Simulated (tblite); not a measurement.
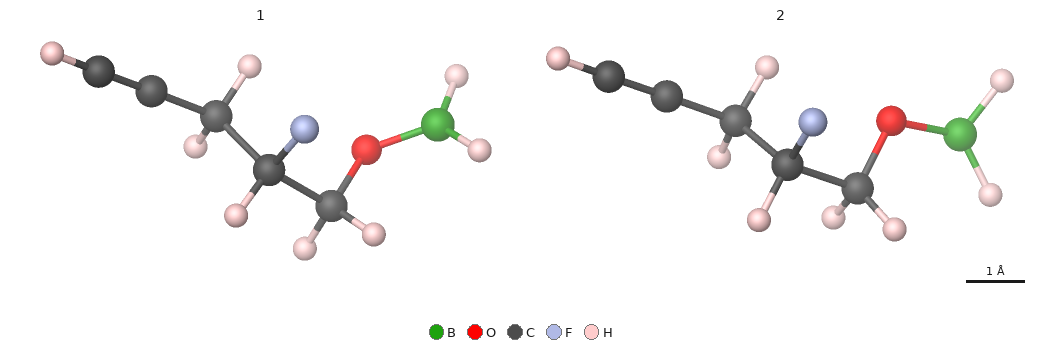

Two geometries of C$_{5}$H$_{8}$BFO, drawn at one scale. One is the start of a relaxation, the other its converged end. A ball-and-stick model, seen at a tilt.

Level of theory: GFN2-xTB geometry optimisation, gas phase in tblite 0.8.0. 

**Which of the two is the end point?**

Structure 1 is the relaxed one. An H atom moves most after the best rigid fit: 1.50 Å. By element the largest moves are H 1.50 Å, O 0.80 Å, C 0.41 Å, B 0.39 Å, F 0.36 Å. Among the contacts that change: B–O 1.466 → 1.324 Å, C–H 1.136 → 1.098 Å, C–C 1.221 → 1.196 Å, C–C 1.508 → 1.531 Å. Among the angles between lasting bonds that change: B–O–C 112.6° → 124.5°, H–B–H 114.8° → 122.5°, C–C–C 106.2° → 112.1°. Groups turn about C–O by about 65°. The energy falls by 88.5 kJ/mol in 154 geometry steps. The run took 3.7 s on 1 thread of Intel(R) Xeon(R) Processor @ 2.50GHz (shared host).
